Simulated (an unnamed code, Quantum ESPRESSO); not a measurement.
# Work function of Ir(100), 5 layers, one monolayer of Co on bridge sites, part 7 of 10

Wanted: work functions and the surface dipole of Ir(100), 5 layers, one monolayer of Co on bridge sites at several levels, with their cost.

Quantum ESPRESSO 7.5; plane-wave DFT, PBE, GBRV ultrasoft pseudopotentials; geometry and cross-check by the unnamed code with PAW datasets.

So far. Step 11 (SCF with pw.x, with startingpot = atomic): The message: “c_bands (1): too many bands are not converged”. The message is a late symptom: the SCF loop had diverged, with an estimated accuracy of 4.76e+04 Ry in its last cycle. Step 13 (Ground state: vdW-DF-cx, GBRV ultrasoft): The upper face goes from 4.353 eV (PBE, GBRV) to 4.512 eV, a change of +0.158 eV.

**14. Ground state: PBE, SPMS norm-conserving**

Level of this step: plane-wave DFT, PBE, SPMS norm-conserving pseudopotentials (Quantum ESPRESSO 7.5).

Input file spms-pbe.in:

```
&control
  prefix = 'spms-pbe'
  outdir = './out'
  pseudo_dir = './pseudo'
  calculation = 'scf'
  tprnfor = .true.
/
&system
  ibrav = 0
  nat = 6
  ntyp = 2
  ecutwfc = 60
  ecutrho = 240
  occupations = 'smearing'
  smearing = 'mv'
  degauss = 0.02
  assume_isolated = 'esm'
  esm_bc = 'bc1'
/
&electrons
  conv_thr = 1e-07
  mixing_beta = 0.4
  electron_maxstep = 120
  mixing_mode = 'local-TF'
/
ATOMIC_SPECIES
  Ir  192.2170  77_Ir_17_2.5_2.6_pbe_n_v1.0.upf
  Co  58.9332  27_Co_17_1.6_2.2_pbe_n_v1.0.upf
CELL_PARAMETERS angstrom
  2.71529003980000 0.00000000000000 0.00000000000000
  0.00000000000000 2.71529003980000 0.00000000000000
  0.00000000000000 0.00000000000000 26.68000000000000
ATOMIC_POSITIONS crystal
  Ir  0.000000000000 0.000000000000 -0.181805035141
  Ir  0.500000000000 0.500000000000 -0.109841017141
  Ir  0.000000000000 0.000000000000 -0.037876999141
  Ir  0.500000000000 0.500000000000 0.036416219551
  Ir  0.000000000000 0.000000000000 0.108221843622
  Co  0.500000000000 0.000000000000 0.181805035141
K_POINTS automatic
  10 10 1 0 0 0
```

Run with:

```console
> OMP_NUM_THREADS=1 mpirun -n 4 pw.x -nk 4 -in spms-pbe.in > spms-pbe.out
```

The log of the run:

```text
[banner, memory and clock lines left out]
Program PWSCF v.7.5 starts
[citation notice left out]

[...]
Message from routine setup:
[...]
bravais-lattice index     =            0
     lattice parameter (alat)  =       5.1312  a.u.
     unit-cell volume          =    1327.4399 (a.u.)^3
     number of atoms/cell      =            6
     number of atomic types    =            2
     number of electrons       =       102.00
     number of Kohn-Sham states=           61
     kinetic-energy cutoff     =      60.0000  Ry
     charge density cutoff     =     240.0000  Ry
     scf convergence threshold =      1.0E-07
     mixing beta               =       0.4000
     number of iterations used =            8  local-TF  mixing
     Exchange-correlation= PBE
                           (   1   4   3   4   0   0   0)

     Effective Screening Medium Method
     Boundary Conditions: Vacuum-Slab-Vacuum
     total charge in unit cell        =   0.0000
     grid points for fit at edges     =        4

[...]
PseudoPot. # 1 for Ir read from file:
     ./pseudo/77_Ir_17_2.5_2.6_pbe_n_v1.0.upf
     Pseudo is Norm-conserving + core correction, Zval = 17.0
     Generated using ONCVPSP code by D. R. Hamann
     Using radial grid of 1312 points,  8 beta functions with:
                l(1) =   0
                l(2) =   0
                l(3) =   1
                l(4) =   1
                l(5) =   2
                l(6) =   2
                l(7) =   3
                l(8) =   3

     PseudoPot. # 2 for Co read from file:
     ./pseudo/27_Co_17_1.6_2.2_pbe_n_v1.0.upf
     Pseudo is Norm-conserving + core correction, Zval = 17.0
     Generated using ONCVPSP code by D. R. Hamann
     Using radial grid of 1394 points,  6 beta functions with:
                l(1) =   0
                l(2) =   0
                l(3) =   1
                l(4) =   1
                l(5) =   2
                l(6) =   2

     atomic species   valence    mass     pseudopotential
     Ir               17.00   192.21700     Ir( 1.00)
     Co               17.00    58.93320     Co( 1.00)

      4 Sym. Ops. (no inversion) found

[...]
number of k points=    36  Marzari-Vanderbilt smearing, width (Ry)=  0.0200
[...]
Dense  grid:    83457 G-vectors     FFT dimensions: (  25,  25, 250)

     Initial potential from superposition of free atoms

     starting charge     101.9989, renormalised to     102.0000

     negative rho (up, down):  3.517E-06 0.000E+00
     Starting wfcs are   60 randomized atomic wfcs +    1 random wfcs

     Self-consistent Calculation

     iteration #  1     ecut=    60.00 Ry     beta= 0.40
     Davidson diagonalization with overlap
     ethr =  1.00E-02,  avg # of iterations =  8.5

     negative rho (up, down):  2.230E-06 0.000E+00

     total energy              =   -1408.72993101 Ry
     estimated scf accuracy    <      11.77070331 Ry

     iteration #  2     ecut=    60.00 Ry     beta= 0.40
[...]
total energy              =   -1408.76252296 Ry
     estimated scf accuracy    <      44.05988814 Ry

     iteration #  3     ecut=    60.00 Ry     beta= 0.40
[...]
total energy              =   -1409.12708839 Ry
     estimated scf accuracy    <       1.04332140 Ry

     iteration #  4     ecut=    60.00 Ry     beta= 0.40
[...]
total energy              =   -1409.15074460 Ry
     estimated scf accuracy    <       0.09195845 Ry

     iteration #  5     ecut=    60.00 Ry     beta= 0.40
[...]
c_bands:  1 eigenvalues not converged
     c_bands:  2 eigenvalues not converged
     c_bands:  1 eigenvalues not converged
     c_bands:  1 eigenvalues not converged
     c_bands:  2 eigenvalues not converged
[...]
total energy              =   -1409.26131863 Ry
     estimated scf accuracy    <       1.50049531 Ry

     iteration #  6     ecut=    60.00 Ry     beta= 0.40
[...]
total energy              =   -1409.28954063 Ry
     estimated scf accuracy    <       0.15372333 Ry

[...]
iteration # 31     ecut=    60.00 Ry     beta= 0.40
[...]
negative rho (up, down):  6.568E-07 0.000E+00

[...]
total energy              =   -1409.26055415 Ry
     estimated scf accuracy    <       0.00000639 Ry

     iteration # 32     ecut=    60.00 Ry     beta= 0.40
[...]
negative rho (up, down):  4.492E-07 0.000E+00

[...]
total energy              =   -1409.26058009 Ry
     estimated scf accuracy    <       0.00002288 Ry

     iteration # 33     ecut=    60.00 Ry     beta= 0.40
[...]
total energy              =   -1409.26054289 Ry
     estimated scf accuracy    <       0.00000069 Ry

     iteration # 34     ecut=    60.00 Ry     beta= 0.40
[...]
c_bands:  1 eigenvalues not converged
[...]
End of self-consistent calculation

          k = 0.0000 0.0000 0.0000 ( 10381 PWs)   bands (ev):

   -99.4469 -97.9463 -97.8937 -97.8402 -97.7664 -97.1507 -62.8486 -62.6924
   -62.5658 -54.9621 -54.8188 -54.5599 -54.5580 -54.5576 -54.4926 -54.4858
   -54.3829 -54.3667 -54.3616 -54.2877 -54.2524 -53.7832 -53.7290 -53.7192
   -15.4359 -14.2291 -12.7415 -12.4315 -11.8904 -11.8382 -11.3315 -10.3874
    -9.9465  -9.5260  -8.9147  -8.4454  -8.3748  -7.8430  -7.6210  -7.5149
    -7.3081  -6.7917  -6.7161  -6.4387  -6.3979  -6.0413  -5.8279  -5.7800
    -5.5398  -5.4704  -5.4432  -4.9808  -4.6963  -4.5870  -4.3331  -4.2887
    -4.2452  -3.9379  -3.7514  -3.6435  -3.3775

          k = 0.0000 0.1000 0.0000 ( 10411 PWs)   bands (ev):

   -99.4464 -97.9437 -97.8909 -97.8390 -97.7648 -97.1487 -62.8480 -62.6919
   -62.5721 -54.9484 -54.8227 -54.6198 -54.5801 -54.5496 -54.4872 -54.4833
   -54.4228 -54.3659 -54.3656 -54.2880 -54.2857 -53.7807 -53.7661 -53.7166
   -15.1546 -13.9858 -12.5356 -12.2344 -11.6766 -11.6305 -11.1228 -10.2461
    -9.8774  -9.4192  -8.7943  -8.4628  -8.3684  -8.0437  -7.8595  -7.7726
    -7.2296  -6.9021  -6.8980  -6.4162  -6.2493  -6.0353  -6.0128  -6.0105
    -5.8604  -5.4349  -5.4340  -5.0763  -5.0043  -4.9507  -4.4891  -4.2883
    -4.2250  -3.9741  -3.6214  -3.3148  -1.8128

[...]
the Fermi energy is    -4.9364 ev

!    total energy              =   -1409.26052508 Ry
     estimated scf accuracy    <       0.00000007 Ry
     smearing contrib. (-TS)   =       0.00205026 Ry
     internal energy E=F+TS    =   -1409.26257534 Ry

     The total energy is F=E-TS. E is the sum of the following terms:
     one-electron contribution =   35846.30354037 Ry
     hartree contribution      =  -17961.63995496 Ry
     xc contribution           =    -247.64519429 Ry
     ewald contribution        =  -19046.28096647 Ry

     convergence has been achieved in  34 iterations

     Forces acting on atoms (cartesian axes, Ry/au):

     atom    1 type  1   force =     0.00000000    0.00000000    0.02634345
     atom    2 type  1   force =     0.00000000    0.00000000   -0.03343551
     atom    3 type  1   force =     0.00000000    0.00000000    0.00711871
     atom    4 type  1   force =     0.00000000    0.00000000    0.00216449
     atom    5 type  1   force =     0.00000000    0.00000000    0.00278301
     atom    6 type  2   force =     0.00000000    0.00000000   -0.00487685

     Total force =     0.043575     Total SCF correction =     0.002186

[...]
```

This step gave:

| Quantity | Value |
| --- | --- |
| free energy | -19173.9662 eV |
| Fermi energy | -4.936 eV |
| vacuum line at the lower end of the cell, over the Fermi level | 5.553 eV |
| vacuum line at the upper end of the cell, over the Fermi level | 4.320 eV |

The potential energy, planar mean oscillates, so the rows of the table below give means over windows of 1.98 Å about each position, cut where the curve ends. Its maxima inside the range that stand out by 2 % of the span (Å: eV): -4.0: -3.88, -1.9: -4.27, 0.0: -3.58, 1.9: -4.31, 4.0: -1.16. Its minima: -4.8: -8.15, -2.9: -8.76, -1.1: -8.72, 1.0: -8.77, 2.9: -8.55, 4.8: -23.1.

Electrostatic potential energy of an electron; zero at the Fermi level. The potential energy, planar mean by z; means over each step:

```
 z (Å)  potential energy, planar mean (eV)
-12.35                                5.55
-10.37                                5.55
 -8.39                                5.54
 -6.41                                3.07
 -4.43                               -6.10
 -2.45                               -6.73
 -0.47                               -6.40
  1.51                               -6.74
  3.49                               -5.44
  5.47                               -6.72
  7.45                                4.19
  9.43                                4.32
 11.41                                4.32
```

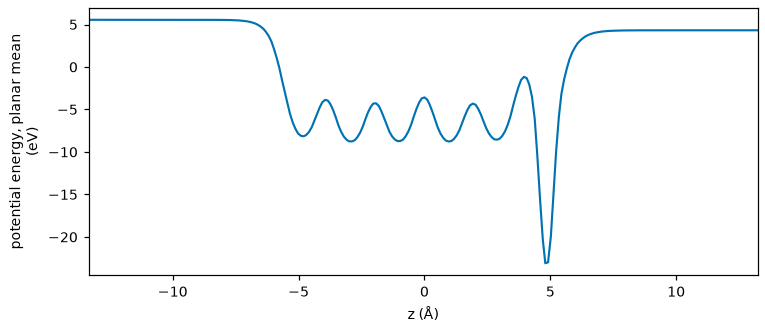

Potential energy, planar mean against z.

The upper face goes from 4.353 eV (PBE, GBRV) to 4.320 eV, a change of -0.034 eV from the pseudopotentials and their cutoffs.

**15. Self-consistent run, with startingpot = atomic**

Level of this step: plane-wave DFT, PW91, GBRV ultrasoft pseudopotentials made under PBE (Quantum ESPRESSO 7.5). input_dft overrides the functional of the files.

gbrv-pw91.try.in, as its differences from the input of step 14:

```diff
@@ -1,3 +1,3 @@
 &control
-  prefix = 'spms-pbe'
+  prefix = 'gbrv-pw91'
   outdir = './out'
@@ -11,4 +11,5 @@
   ntyp = 2
-  ecutwfc = 60
-  ecutrho = 240
+  ecutwfc = 40
+  ecutrho = 200
+  input_dft = 'pw91'
   occupations = 'smearing'
@@ -26,4 +27,4 @@
 ATOMIC_SPECIES
-  Ir  192.2170  77_Ir_17_2.5_2.6_pbe_n_v1.0.upf
-  Co  58.9332  27_Co_17_1.6_2.2_pbe_n_v1.0.upf
+  Ir  192.2170  ir_pbe_v1.2.uspp.F.UPF
+  Co  58.9332  co_pbe_v1.2.uspp.F.UPF
 CELL_PARAMETERS angstrom
```

Run with:

```console
> OMP_NUM_THREADS=1 mpirun -n 4 pw.x -nk 4 -in gbrv-pw91.try.in > gbrv-pw91.try.out
```

The log of the run:

```text
[banner, memory and clock lines left out]
Program PWSCF v.7.5 starts

          URL

     IMPORTANT: XC functional enforced from input :
     Exchange-correlation= PW91
                           (   1   4   2   2   0   0   0)
     Any further DFT definition will be discarded
     Please, verify this is what you really want

     Message from routine setup:
     using ibrav=0 with symmetry is DISCOURAGED, use correct ibrav instead

     G-vector sticks info

     bravais-lattice index     =            0
     lattice parameter (alat)  =       5.1312  a.u.
     unit-cell volume          =    1327.4399 (a.u.)^3
     number of atoms/cell      =            6
     number of atomic types    =            2
     number of electrons       =        92.00
     number of Kohn-Sham states=           55
     kinetic-energy cutoff     =      40.0000  Ry
     charge density cutoff     =     200.0000  Ry
     scf convergence threshold =      1.0E-07
     mixing beta               =       0.4000
     number of iterations used =            8  local-TF  mixing
     Exchange-correlation= PW91
                           (   1   4   2   2   0   0   0)

     Effective Screening Medium Method
     Boundary Conditions: Vacuum-Slab-Vacuum
     total charge in unit cell        =   0.0000
     grid points for fit at edges     =        4

     celldm(1)=   5.131155  celldm(2)=   0.000000  celldm(3)=   0.000000
     celldm(4)=   0.000000  celldm(5)=   0.000000  celldm(6)=   0.000000

     crystal axes: (cart. coord. in units of alat)
               a(1) = (   1.000000   0.000000   0.000000 )
               a(2) = (   0.000000   1.000000   0.000000 )
               a(3) = (   0.000000   0.000000   9.825838 )

     reciprocal axes: (cart. coord. in units 2 pi/alat)
               b(1) = (  1.000000  0.000000  0.000000 )
               b(2) = (  0.000000  1.000000  0.000000 )
               b(3) = (  0.000000  0.000000  0.101772 )

     PseudoPot. # 1 for Ir read from file:
     ./pseudo/ir_pbe_v1.2.uspp.F.UPF
     Pseudo is Ultrasoft + core correction, Zval = 15.0
     Generated by new atomic code, or converted to UPF format
     Using radial grid of  983 points,  7 beta functions with:
                l(1) =   0
                l(2) =   0
                l(3) =   1
                l(4) =   1
                l(5) =   1
                l(6) =   2
                l(7) =   2
     Q(r) pseudized with  8 coefficients,  rinner =    1.400   1.400   1.400
                                                       1.400   1.400

     PseudoPot. # 2 for Co read from file:
     ./pseudo/co_pbe_v1.2.uspp.F.UPF
     Pseudo is Ultrasoft + core correction, Zval = 17.0
     Generated by new atomic code, or converted to UPF format
     Using radial grid of  863 points,  6 beta functions with:
                l(1) =   0
                l(2) =   0
                l(3) =   1
[...]
Davidson diagonalization with overlap
     c_bands:  3 eigenvalues not converged
     c_bands:  1 eigenvalues not converged
     ethr =  1.00E-02,  avg # of iterations = 15.2

     negative rho (up, down):  3.997E+01 0.000E+00

     total energy              =   -5658.02648057 Ry
     estimated scf accuracy    <   34771.09444698 Ry

     iteration #  9     ecut=    40.00 Ry     beta= 0.40
     Davidson diagonalization with overlap
     c_bands:  4 eigenvalues not converged
     c_bands:  5 eigenvalues not converged
     c_bands:  1 eigenvalues not converged
     ethr =  1.00E-02,  avg # of iterations = 53.1

     negative rho (up, down):  3.772E+01 0.000E+00

     total energy              =   -9234.62697041 Ry
     estimated scf accuracy    <   39599.99617892 Ry

     iteration # 10     ecut=    40.00 Ry     beta= 0.40
     Davidson diagonalization with overlap
     c_bands:  1 eigenvalues not converged
     c_bands:  3 eigenvalues not converged
     c_bands:  1 eigenvalues not converged
     c_bands:  2 eigenvalues not converged
     ethr =  1.00E-02,  avg # of iterations = 12.0

     negative rho (up, down):  1.646E+02 0.000E+00

     total energy              =   24174.21772936 Ry
     estimated scf accuracy    <   40918.28943796 Ry

     iteration # 11     ecut=    40.00 Ry     beta= 0.40
     Davidson diagonalization with overlap
     ethr =  1.00E-02,  avg # of iterations = 96.3

     negative rho (up, down):  2.888E+01 0.000E+00

     total energy              =     395.28251492 Ry
     estimated scf accuracy    <   14084.74162009 Ry

     iteration # 12     ecut=    40.00 Ry     beta= 0.40
     Davidson diagonalization with overlap
     c_bands:  3 eigenvalues not converged
     c_bands:  1 eigenvalues not converged
     ethr =  1.00E-02,  avg # of iterations = 77.8

     negative rho (up, down):  6.377E+01 0.000E+00

     total energy              =   -6343.23149318 Ry
     estimated scf accuracy    <   18148.90979625 Ry

     iteration # 13     ecut=    40.00 Ry     beta= 0.40
     Davidson diagonalization with overlap
     c_bands:  5 eigenvalues not converged
     c_bands:  1 eigenvalues not converged
     c_bands:  3 eigenvalues not converged
     c_bands:  4 eigenvalues not converged
     ethr =  1.00E-02,  avg # of iterations = 64.4

     negative rho (up, down):  1.576E+02 0.000E+00

     total energy              =  -44245.67628664 Ry
     estimated scf accuracy    <   42196.37936411 Ry

     iteration # 14     ecut=    40.00 Ry     beta= 0.40
     Davidson diagonalization with overlap
     c_bands:  1 eigenvalues not converged
     ethr =  1.00E-02,  avg # of iterations = 25.3

     negative rho (up, down):  1.374E+02 0.000E+00

     total energy              =  -42490.61920223 Ry
     estimated scf accuracy    <   37070.06520699 Ry

     iteration # 15     ecut=    40.00 Ry     beta= 0.40
     Davidson diagonalization with overlap
     c_bands:  2 eigenvalues not converged
     c_bands:  1 eigenvalues not converged
     c_bands:  1 eigenvalues not converged
     ethr =  1.00E-02,  avg # of iterations = 17.6

     negative rho (up, down):  9.780E+01 0.000E+00

     total energy              =  -32566.63475904 Ry
     estimated scf accuracy    <   34153.72115778 Ry

     iteration # 16     ecut=    40.00 Ry     beta= 0.40
     Davidson diagonalization with overlap
[MPI's abort notice left out]

"abort". This may have caused other processes in the application to be
terminated by signals sent by prterun (as reported here).
```

This try failed: “exit 1”.

The message is a late symptom: the SCF loop had diverged, with an estimated accuracy of 3.42e+04 Ry in its last cycle.

(Part 7 of 10 ends here.)

[Logs are printed without paths, hosts, clocks, repeated set-up lines and the standing remarks that a program may print on its own settings, such as how far it seeks lower states.]

[Hosts, paths, dates, database ids (printed as entryN), source tags and the programs' standing remarks are cut or masked in the printed files.]

[Maps of the electrostatic potential energy from the unnamed code leave out the sawtooth potential of an applied field or a dipole correction, so their vacuum need not be flat; planar profiles and work functions include it.]
